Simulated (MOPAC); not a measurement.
**C2H3NO2S (SMILES [H]/N=C1/SC1(O)O): levels of theory compared**

We compute a comparison of 6 runs (MNDO, PM3, PM6, PM6-D3H4, PM6-ORG, PM7) of C2H3NO2S. 

The results are computed with MOPAC 23.2.5.

5 further runs of the same task are left out: 2 that didn't finish, 3 set aside as unsound or not needed.

**1. The system as given**

C2H3NO2S: 9 atoms, total charge 0, spin state singlet. As SMILES, `[H]/N=C1/SC1(O)O`. The shape is that of a GFN2-xTB optimisation. This is one conformer, not always the lowest.

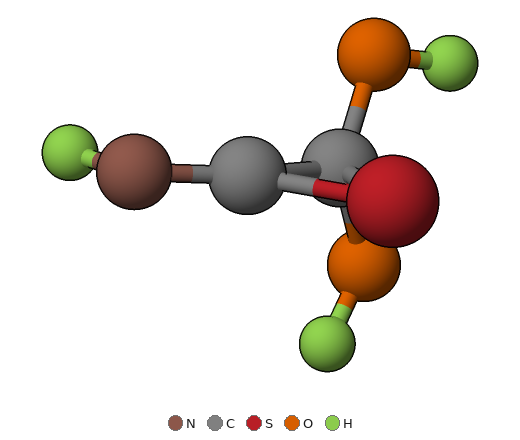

Viewed from a chosen angle; nitrogen brown, carbon grey, sulfur red, oxygen orange, hydrogen green.

**2. Energy and gradient at MNDO (run 1)**

Input file c2h3no2s.mop:

```
MNDO 1SCF BONDS DISP GRADIENTS AUX(PRECISION=6) THREADS=1
C2H3NO2S

N 1.835090 1 -0.497780 1 -0.946880 1
C 0.937570 1 -0.381810 1 -0.091180 1
S 0.768520 1 -0.606510 1 1.606670 1
C -0.441620 1 -0.006840 1 0.220290 1
O -1.446870 1 -0.843790 1 -0.073350 1
O -0.857470 1 1.284750 1 0.364960 1
H 1.573250 1 -0.278190 1 -1.903700 1
H -2.252480 1 -0.567930 1 0.388700 1
H -0.115980 1 1.898100 1 0.434490 1
```

On the command line:

```
$ mopac c2h3no2s.mop
```

c2h3no2s.out:

```text
MOPAC v23.2.5
MNDO CALCULATION RESULTS
[...]
           Empirical Formula: C2 H3 N O2 S  =     9 atoms
      MOLECULAR POINT GROUP   :   C1
[...]
     SCF FIELD WAS ACHIEVED
[...]
                              SUM =        -37.07180 KCAL/MOL = FINAL HEAT OF FORMATION
          TOTAL ENERGY            =      -1377.18725 EV
          ELECTRONIC ENERGY       =      -4304.71348 EV
          CORE-CORE REPULSION     =       2927.52624 EV
          COSMO AREA              =        122.55 SQUARE ANGSTROMS
          COSMO VOLUME            =        109.88 CUBIC ANGSTROMS
          GRADIENT NORM           =        114.31735          =       38.10578 PER ATOM
          IONIZATION POTENTIAL    =          9.810437 EV
          HOMO LUMO ENERGIES (EV) =         -9.810 -0.109
          NO. OF FILLED LEVELS    =         17
          MOLECULAR WEIGHT        =        105.1112         POINT GROUP:  C1
[...]
                             CARTESIAN COORDINATES
   1    N        1.835090000    -0.497780000    -0.946880000
   2    C        0.937570000    -0.381810000    -0.091180000
   3    S        0.768520000    -0.606510000     1.606670000
   4    C       -0.441620000    -0.006840000     0.220290000
   5    O       -1.446870000    -0.843790000    -0.073350000
   6    O       -0.857470000     1.284750000     0.364960000
   7    H        1.573250000    -0.278190000    -1.903700000
   8    H       -2.252480000    -0.567930000     0.388700000
   9    H       -0.115980000     1.898100000     0.434490000
           Empirical Formula: C2 H3 N O2 S  =     9 atoms
      MOLECULAR POINT GROUP   :   C1
[...]
              NET ATOMIC CHARGES AND DIPOLE CONTRIBUTIONS
  ATOM NO.   TYPE          CHARGE      No. of ELECS.   s-Pop       p-Pop
    1          N          -0.142091        5.1421     1.70198     3.44011
    2          C          -0.087868        4.0879     1.23495     2.85292
    3          S          -0.024458        6.0245     1.91109     4.11337
    4          C           0.200841        3.7992     1.20609     2.59307
    5          O          -0.227888        6.2279     1.81192     4.41597
    6          O          -0.280920        6.2809     1.81307     4.46785
    7          H           0.120697        0.8793     0.87930
    8          H           0.219184        0.7808     0.78082
    9          H           0.222503        0.7775     0.77750
 DIPOLE           X         Y         Z       TOTAL
 POINT-CHG.    -1.007     1.025     0.066     1.438
 HYBRID        -0.829     1.109    -1.139     1.793
 SUM           -1.836     2.134    -1.073     3.013
[...]
 * JOB ENDED NORMALLY *
[...]
```

It took 0.04 s on 1 thread of Intel Xeon Gold 6455B (Sapphire Rapids), shared host.

**3. Energy and gradient at PM3 (run 2)**

Input file job.mop:

```
DISP BONDS GRADIENTS 1SCF PM3 AUX(PRECISION=6) T=10M THREADS=1
C2H3NO2S gradient

N      1.835090 +1    -0.497780 +1    -0.946880 +1
C      0.937570 +1    -0.381810 +1    -0.091180 +1
S      0.768520 +1    -0.606510 +1     1.606670 +1
C     -0.441620 +1    -0.006840 +1     0.220290 +1
O     -1.446870 +1    -0.843790 +1    -0.073350 +1
O     -0.857470 +1     1.284750 +1     0.364960 +1
H      1.573250 +1    -0.278190 +1    -1.903700 +1
H     -2.252480 +1    -0.567930 +1     0.388700 +1
H     -0.115980 +1     1.898100 +1     0.434490 +1
```

On the command line:

```
$ mopac job.mop
```

job.out:

```text
MOPAC v23.2.5
PM3 CALCULATION RESULTS
[...]
           Empirical Formula: C2 H3 N O2 S  =     9 atoms
      MOLECULAR POINT GROUP   :   C1
[...]
     SCF FIELD WAS ACHIEVED
[...]
                              SUM =        -21.48278 KCAL/MOL = FINAL HEAT OF FORMATION
          TOTAL ENERGY            =      -1216.90733 EV
          ELECTRONIC ENERGY       =      -4078.86460 EV
          CORE-CORE REPULSION     =       2861.95728 EV
          COSMO AREA              =        122.55 SQUARE ANGSTROMS
          COSMO VOLUME            =        109.88 CUBIC ANGSTROMS
          GRADIENT NORM           =        109.06188          =       36.35396 PER ATOM
          IONIZATION POTENTIAL    =          9.407134 EV
          HOMO LUMO ENERGIES (EV) =         -9.407 -0.631
          NO. OF FILLED LEVELS    =         17
          MOLECULAR WEIGHT        =        105.1112         POINT GROUP:  C1
[...]
                             CARTESIAN COORDINATES
   1    N        1.835090000    -0.497780000    -0.946880000
   2    C        0.937570000    -0.381810000    -0.091180000
   3    S        0.768520000    -0.606510000     1.606670000
   4    C       -0.441620000    -0.006840000     0.220290000
   5    O       -1.446870000    -0.843790000    -0.073350000
   6    O       -0.857470000     1.284750000     0.364960000
   7    H        1.573250000    -0.278190000    -1.903700000
   8    H       -2.252480000    -0.567930000     0.388700000
   9    H       -0.115980000     1.898100000     0.434490000
           Empirical Formula: C2 H3 N O2 S  =     9 atoms
      MOLECULAR POINT GROUP   :   C1
[...]
              NET ATOMIC CHARGES AND DIPOLE CONTRIBUTIONS
  ATOM NO.   TYPE          CHARGE      No. of ELECS.   s-Pop       p-Pop
    1          N           0.035271        4.9647     1.55202     3.41271
    2          C          -0.213955        4.2140     1.22240     2.99155
    3          S          -0.149796        6.1498     1.94362     4.20617
    4          C           0.287085        3.7129     1.15890     2.55402
    5          O          -0.224215        6.2242     1.78811     4.43611
    6          O          -0.283083        6.2831     1.79243     4.49065
    7          H           0.077734        0.9223     0.92227
    8          H           0.230871        0.7691     0.76913
    9          H           0.240087        0.7599     0.75991
 DIPOLE           X         Y         Z       TOTAL
 POINT-CHG.    -1.135     1.352    -1.115     2.088
 HYBRID        -0.985     1.015    -0.963     1.711
 SUM           -2.119     2.368    -2.078     3.796
[...]
 * JOB ENDED NORMALLY *
[...]
```

Run time: 0.04 s. Hardware: 1 thread of Intel Xeon Gold 6455B (Sapphire Rapids), shared host.

**4. Energy and gradient at PM6 (run 3)**

Input file calc.mop:

```
PM6 1SCF BONDS GRADIENTS DISP AUX(PRECISION=6) THREADS=1
C2H3NO2S, PM6

N      1.835090 1    -0.497780 1    -0.946880 1
C      0.937570 1    -0.381810 1    -0.091180 1
S      0.768520 1    -0.606510 1     1.606670 1
C     -0.441620 1    -0.006840 1     0.220290 1
O     -1.446870 1    -0.843790 1    -0.073350 1
O     -0.857470 1     1.284750 1     0.364960 1
H      1.573250 1    -0.278190 1    -1.903700 1
H     -2.252480 1    -0.567930 1     0.388700 1
H     -0.115980 1     1.898100 1     0.434490 1
```

On the command line:

```
$ mopac calc.mop
```

calc.out:

```text
MOPAC v23.2.5
PM6 CALCULATION RESULTS
[...]
           Empirical Formula: C2 H3 N O2 S  =     9 atoms
      MOLECULAR POINT GROUP   :   C1
[...]
     SCF FIELD WAS ACHIEVED
[...]
                              SUM =        -31.24456 KCAL/MOL = FINAL HEAT OF FORMATION
          TOTAL ENERGY            =      -1220.99185 EV
          ELECTRONIC ENERGY       =      -4063.45218 EV
          CORE-CORE REPULSION     =       2842.46033 EV
          COSMO AREA              =        122.55 SQUARE ANGSTROMS
          COSMO VOLUME            =        109.88 CUBIC ANGSTROMS
          GRADIENT NORM           =         61.13961          =       20.37987 PER ATOM
          IONIZATION POTENTIAL    =          9.589630 EV
          HOMO LUMO ENERGIES (EV) =         -9.590 -0.707
          NO. OF FILLED LEVELS    =         17
          MOLECULAR WEIGHT        =        105.1112         POINT GROUP:  C1
[...]
                             CARTESIAN COORDINATES
   1    N        1.835090000    -0.497780000    -0.946880000
   2    C        0.937570000    -0.381810000    -0.091180000
   3    S        0.768520000    -0.606510000     1.606670000
   4    C       -0.441620000    -0.006840000     0.220290000
   5    O       -1.446870000    -0.843790000    -0.073350000
   6    O       -0.857470000     1.284750000     0.364960000
   7    H        1.573250000    -0.278190000    -1.903700000
   8    H       -2.252480000    -0.567930000     0.388700000
   9    H       -0.115980000     1.898100000     0.434490000
           Empirical Formula: C2 H3 N O2 S  =     9 atoms
      MOLECULAR POINT GROUP   :   C1
[...]
              NET ATOMIC CHARGES AND DIPOLE CONTRIBUTIONS
  ATOM NO.   TYPE          CHARGE      No. of ELECS.   s-Pop       p-Pop       d-Pop
    1          N          -0.300682        5.3007     1.67193     3.62875
    2          C           0.086375        3.9136     1.09658     2.81705
    3          S          -0.287454        6.2875     1.96514     4.18875     0.13357
    4          C           0.468573        3.5314     1.08632     2.44510
    5          O          -0.406881        6.4069     1.79178     4.61510
    6          O          -0.492520        6.4925     1.79404     4.69848
    7          H           0.238717        0.7613     0.76128
    8          H           0.343061        0.6569     0.65694
    9          H           0.350810        0.6492     0.64919
 DIPOLE           X         Y         Z       TOTAL
 POINT-CHG.    -1.563     1.936    -1.923     3.145
 HYBRID        -0.549     0.140     0.761     0.949
 SUM           -2.113     2.076    -1.163     3.182
[...]
 * JOB ENDED NORMALLY *
[...]
```

It took 0.04 s on 1 thread of Intel Xeon Gold 6455B (Sapphire Rapids), shared host.

Runs 4 to 5 aren't shown in full; the table further down has their settings and results.

**5. Energy and forces at PM7 (run 6)**

Input file job.mop:

```
PM7 1SCF DISP GRADIENTS BONDS AUX(PRECISION=9) THREADS=1
C2H3NO2S, PM7

N 1.835090 1 -0.497780 1 -0.946880 1
C 0.937570 1 -0.381810 1 -0.091180 1
S 0.768520 1 -0.606510 1 1.606670 1
C -0.441620 1 -0.006840 1 0.220290 1
O -1.446870 1 -0.843790 1 -0.073350 1
O -0.857470 1 1.284750 1 0.364960 1
H 1.573250 1 -0.278190 1 -1.903700 1
H -2.252480 1 -0.567930 1 0.388700 1
H -0.115980 1 1.898100 1 0.434490 1
```

On the command line:

```
$ mopac job.mop
```

job.out:

```text
MOPAC v23.2.5
PM7 CALCULATION RESULTS
[...]
           Empirical Formula: C2 H3 N O2 S  =     9 atoms
      MOLECULAR POINT GROUP   :   C1
[...]
     SCF FIELD WAS ACHIEVED
[...]
                              SUM =        -26.12991 KCAL/MOL = FINAL HEAT OF FORMATION
          TOTAL ENERGY            =      -1237.95543 EV
          ELECTRONIC ENERGY       =      -4112.51753 EV
          CORE-CORE REPULSION     =       2874.56210 EV
          COSMO AREA              =        122.55 SQUARE ANGSTROMS
          COSMO VOLUME            =        109.88 CUBIC ANGSTROMS
          GRADIENT NORM           =         66.99347          =       22.33116 PER ATOM
          IONIZATION POTENTIAL    =          9.449387 EV
          HOMO LUMO ENERGIES (EV) =         -9.449 -1.044
          NO. OF FILLED LEVELS    =         17
          MOLECULAR WEIGHT        =        105.1112         POINT GROUP:  C1
[...]
                             CARTESIAN COORDINATES
   1    N        1.835090000    -0.497780000    -0.946880000
   2    C        0.937570000    -0.381810000    -0.091180000
   3    S        0.768520000    -0.606510000     1.606670000
   4    C       -0.441620000    -0.006840000     0.220290000
   5    O       -1.446870000    -0.843790000    -0.073350000
   6    O       -0.857470000     1.284750000     0.364960000
   7    H        1.573250000    -0.278190000    -1.903700000
   8    H       -2.252480000    -0.567930000     0.388700000
   9    H       -0.115980000     1.898100000     0.434490000
           Empirical Formula: C2 H3 N O2 S  =     9 atoms
      MOLECULAR POINT GROUP   :   C1
[...]
              NET ATOMIC CHARGES AND DIPOLE CONTRIBUTIONS
  ATOM NO.   TYPE          CHARGE      No. of ELECS.   s-Pop       p-Pop       d-Pop
    1          N          -0.382605        5.3826     1.71753     3.66507
    2          C           0.081804        3.9182     1.07901     2.83919
    3          S          -0.173160        6.1732     1.94190     4.12029     0.11096
    4          C           0.432927        3.5671     1.09572     2.47136
    5          O          -0.423175        6.4232     1.83217     4.59101
    6          O          -0.513431        6.5134     1.83129     4.68214
    7          H           0.270374        0.7296     0.72963
    8          H           0.349158        0.6508     0.65084
    9          H           0.358108        0.6419     0.64189
 DIPOLE           X         Y         Z       TOTAL
 POINT-CHG.    -1.440     1.753    -0.998     2.478
 HYBRID        -0.784     0.367    -0.078     0.869
 SUM           -2.224     2.120    -1.076     3.255
[...]
 * JOB ENDED NORMALLY *
[...]
```

Wall time 0.04 s (1 thread of Intel Xeon Gold 6455B (Sapphire Rapids), shared host).

**6. Overview of the runs**

| run | level | heat of formation (kcal/mol) | dipole moment (D) | HOMO energy (eV) | LUMO energy (eV) | wall time |
| --- | --- | --- | --- | --- | --- | --- |
| 1 | MNDO | -37.07 | 3.01 | -9.81 | -0.11 | 0.04 s |
| 2 | PM3 | -21.48 | 3.80 | -9.41 | -0.63 | 0.04 s |
| 3 | PM6 | -31.24 | 3.18 | -9.59 | -0.71 | 0.04 s |
| 4 | PM6-D3H4 | -31.95 | 3.18 | -9.59 | -0.71 | 0.04 s |
| 5 | PM6-ORG | -32.29 | 2.96 | -9.22 | -0.69 | 0.04 s |
| 6 | PM7 | -26.13 | 3.26 | -9.45 | -1.04 | 0.04 s |

**7. Results**

| quantity | value |
| --- | --- |
| run 6: total energy | -45.49402 Eh |
| run 6: dipole moment | 3.26 D |
| run 6: HOMO energy | -9.45 eV |
| run 6: LUMO energy | -1.04 eV |
| run 6: HOMO–LUMO gap | 8.40 eV |
| run 6: dispersion energy | -1.91 kJ/mol |
| run 6: heat of formation at this unrelaxed shape | -26.1 kcal/mol |
| run 6: largest force on an atom | 1.707 eV/Å |

In words: The dipole moment (its size) runs from 2.96 D (PM6-ORG) to 3.80 D (PM3). The HOMO–LUMO gap runs from 8.40 eV (PM7) to 9.70 eV (MNDO). Force-field and semi-empirical energies have zeros of their own, so their totals don't compare. All runs together took 0.24 s, the longest 0.04 s.
